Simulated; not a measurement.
## Electronic structure of C₃H₁₁NOSi (SMILES CC(C)(N)[SiH2]O) in real space

The calculation's input:

```
crystal:
  periodic: [false, false, false]
  atoms:
    - { symbol: C, position_ang: [-0.4957, -1.2436, 0.8719] }
    - { symbol: C, position_ang: [-0.0629, -0.2643, -0.2634] }
    - { symbol: C, position_ang: [1.4371, -0.3775, -0.4263] }
    - { symbol: "N", position_ang: [-0.6247, -0.6773, -1.53] }
    - { symbol: Si, position_ang: [-0.5906, 1.5946, 0.0878] }
    - { symbol: O, position_ang: [0.0707, 2.1784, 1.5232] }
    - { symbol: H, position_ang: [-0.0741, -0.9247, 1.8296] }
    - { symbol: H, position_ang: [-0.2294, -2.2231, 0.6488] }
    - { symbol: H, position_ang: [-1.6302, -1.1463, 1.0198] }
    - { symbol: H, position_ang: [1.8528, 0.261, -1.1953] }
    - { symbol: H, position_ang: [1.7578, -1.4094, -0.6179] }
    - { symbol: H, position_ang: [2.0035, -0.0766, 0.527] }
    - { symbol: H, position_ang: [-0.3582, -0.1335, -2.3254] }
    - { symbol: H, position_ang: [-0.4952, -1.6527, -1.6975] }
    - { symbol: H, position_ang: [-0.1365, 2.4456, -1.0112] }
    - { symbol: H, position_ang: [-2.0599, 1.7177, 0.2656] }
    - { symbol: H, position_ang: [-0.3837, 1.9311, 2.3338] }
basis:
  gaussian: { orbitals: def2-SVP }
hamiltonian:
  xc: lda
relax:
  f_tol: 0.015
  max_steps: 40
output:
  orbitals: {}
```

Launched as:

```sh
dft run input.yaml --threads 2 --pin off --max-ram 3072MiB --backend cpu --events-out ev --progress --plain --runs-dir out
```

The fields are those of the run's last geometry, not of the input's.

Method: RKS LDA/def2-SVP.

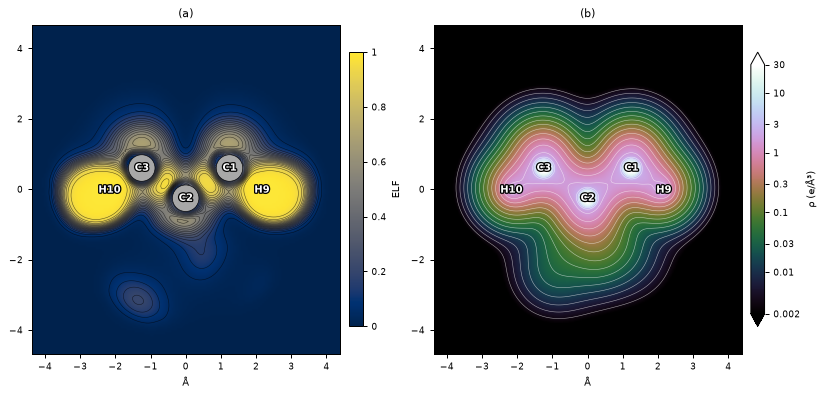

Figure 1. (a) ELF; (b) total electron density on the plane of atoms C2, C1 and H9. Grey discs cover the atomic cores in the ELF map.

Describe what can be read from this map.

The section cuts through C and H sites. C–C (1.51 Å): the density is about 1.7 e/Å³ at the midpoint; the ELF peaks at about 0.95 between the atoms (localised, covalent bonding). C–H (1.11 Å): ρ is about 1.9 e/Å³ halfway; the ELF climbs to about 1 towards the hydrogen, as it does in any bond to H; a covalent bond by its length.

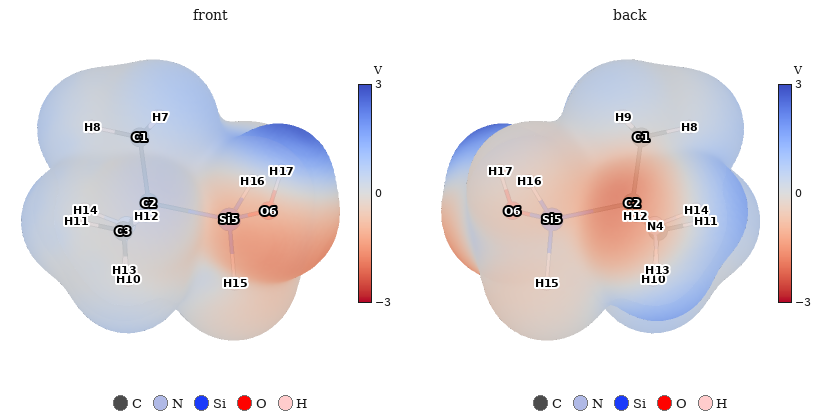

Figure 2. The molecular electrostatic potential painted on the density surface at 0.002 e/bohr³, seen from the front and from behind; red is negative and blue positive.

Where is the surface potential most negative and most positive?

The most negative region (about −1.6 V) lies over N4, the most positive (about +2.4 V) over H17. N4 is a likely acceptor of a hydrogen bond.

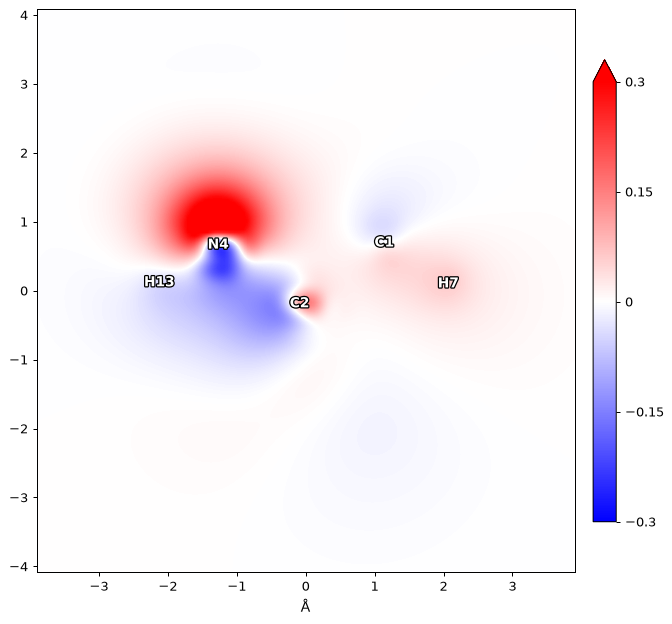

Figure 3. The HOMO on the plane of atoms C1, C2 and N4 (values in Å⁻³ᐟ²; the overall sign is arbitrary).

Where does this orbital lie, and at what energy?

Its weight (Hirshfeld) is mainly on N4 (about 50 %), C2 (about 15 %), Si5 (about 10 %) and C3 (about 5 %). Its energy is −5.19 eV.

The LDA/def2-SVP relaxation behind this (17 atoms in its input) needed 18 s of wall time on 2 threads of Intel Xeon 6975P-C (Granite Rapids), with a peak memory of 0.21 GiB. The host was shared, and the program was a development build.
